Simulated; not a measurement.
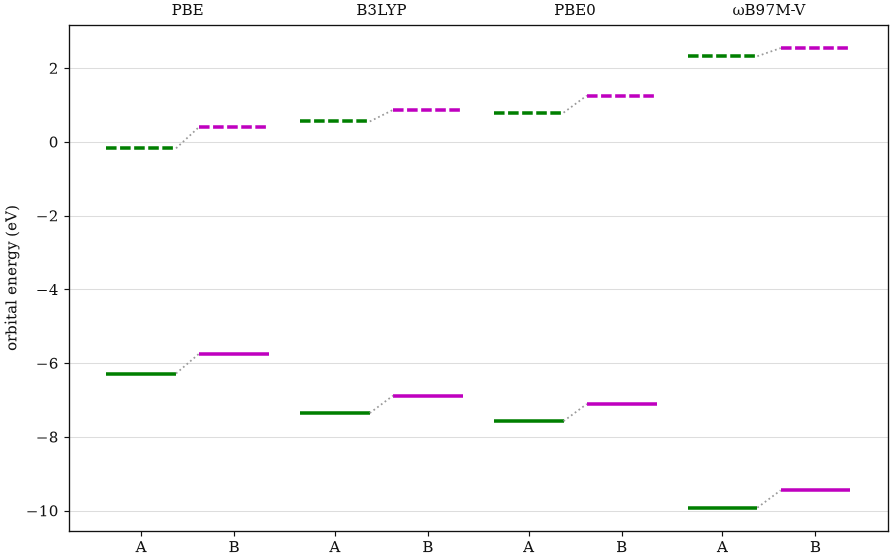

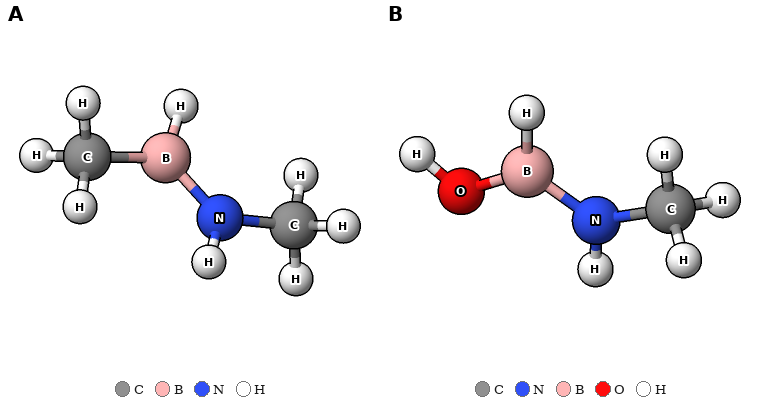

One change: A, C₂H₈BN (SMILES CBNC), becomes B, CH₆BNO (SMILES CNBO). CH₃ on B is replaced by OH. HOMO (solid) and LUMO (dashed) computed in def2-TZVPP at PBE0-D4/def2-TZVP geometries, both minima by their frequencies, gas phase. Empty levels above zero depend strongly on the basis.

**What does the change do to HOMO and LUMO?**

PBE: the HOMO rises by 0.54 eV, the LUMO rises by 0.58 eV, and the separation goes from 6.11 to 6.15 eV. B3LYP: the HOMO rises by 0.47 eV, the LUMO rises by 0.31 eV, and the separation goes from 7.91 to 7.75 eV. PBE0: the HOMO rises by 0.47 eV, the LUMO rises by 0.46 eV, and the separation goes from 8.37 to 8.36 eV. ωB97M-V: the HOMO rises by 0.47 eV, the LUMO rises by 0.22 eV, and the separation goes from 12.24 to 11.99 eV.

**Do the functionals agree on the effect?**

They agree on the direction for both levels; the HOMO shift lies between 0.47 and 0.54 eV and the LUMO shift between 0.22 and 0.58 eV, while the separations themselves differ by up to 6.1 eV between functionals.

Note: one conformer of each flexible molecule.
